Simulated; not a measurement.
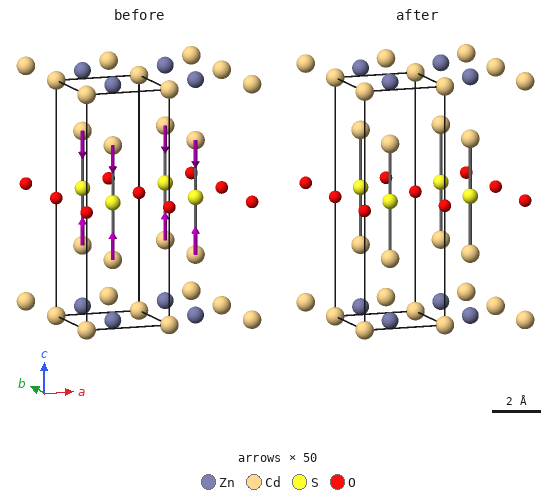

The structure of crystalline ZnCd₃SO (a generated structure, set up in P4/mmm) (coarse preliminary run) before (left) and after (right) a relaxation, at one scale. The purple arrows give the displacements (the part carried along by the change of the cell is left out), magnified 50 times.

The picture is a ball-and-stick view of the cell of the calculation, repeated 2 × 2 × 1 with one cell outlined, seen slightly off an axis.

All numbers below come from DFT PBE, scalar-relativistic, plane waves, PAW. (plane-wave cutoff 420 eV; k-point mesh 6 × 6 × 2; occupations gaussian; smearing width 0.1 eV; collinear spin; cell and atoms relaxed; force threshold 0.04 eV/Å; at most 70 steps)

Describe what moved and what it gained.

The largest moves relative to the cell, 0.024 Å, are those of Cd atoms. O and S and Zn stay in place. Cell: a = b 3.710 → 3.600 Å (−3.0 %), c 10.070 → 10.208 Å (+1.4 %). Volume −4.6 %. Some distances before and after: Cd–Zn 2.623 → 2.545 Å, Cd–Zn 2.588 → 2.648 Å, Cd–S 2.447 → 2.457 Å. The space group stays P4/mmm (No. 123). The energy falls by 13.9 meV per atom in 2 accepted moves (3 points after the start). Largest force component: 0.24 eV/Å at the start, 0.025 eV/Å at the end. Pressure: −1.15 GPa at the start and 0.12 GPa at the end. The SCF was repeated once at an unchanged geometry on a basis and grid sized afresh for the cell, which shifted the energy by 0.6 meV per atom at most. The program noted that the starting moments weren't kept.

Limits of the set-up: without a dispersion correction the spacing of layers or molecules that only dispersion holds together is unreliable.

Cost: a run of the PBE cell relaxation behind this (6 atoms in its input) needed 50 s on one thread of Intel Xeon 6975P-C (Granite Rapids), with a peak memory of 0.61 GiB. Launch command: `dft run input.yaml --threads 1 --pin off --max-ram 2560MiB --backend cpu --events-out ev --progress --plain --runs-dir out`. The host was shared with other jobs. The program was a development build.
